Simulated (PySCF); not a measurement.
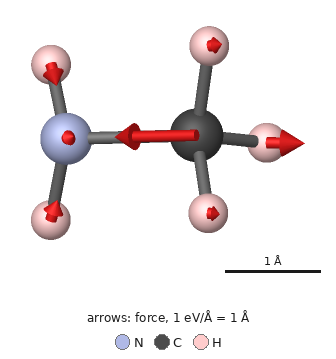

Starting geometry of CH5N with the computed forces as red arrows. The picture is a ball-and-stick view, seen from a free direction.

It is one of the separated products of a reaction.

Level of theory: RKS PBE0-D4/def2-TZVP, density fitting in PySCF 2.14.0. 

### What follows when this structure is relaxed?

It isn't relaxed: the largest force vector, on the C atom, is 0.99 eV/Å. The final displacements follow the starting forces only in part (cosine between the two patterns 0.61). After 3 geometry steps the energy has fallen by 0.47 kcal/mol. The largest move after the best rigid fit is that of an H atom, 0.038 Å. By element the largest moves are H 0.038 Å, C 0.023 Å, N 0.009 Å. Among the contacts that change: C–N 1.470 → 1.453 Å, C–H 1.091 → 1.100 Å, H–N 1.017 → 1.012 Å. Bond angles that change, for instance: N–C–H 111.7° → 115.4°. Cost: 22 s on 4 threads of Intel Xeon @ 2.50GHz, with other jobs on the host.
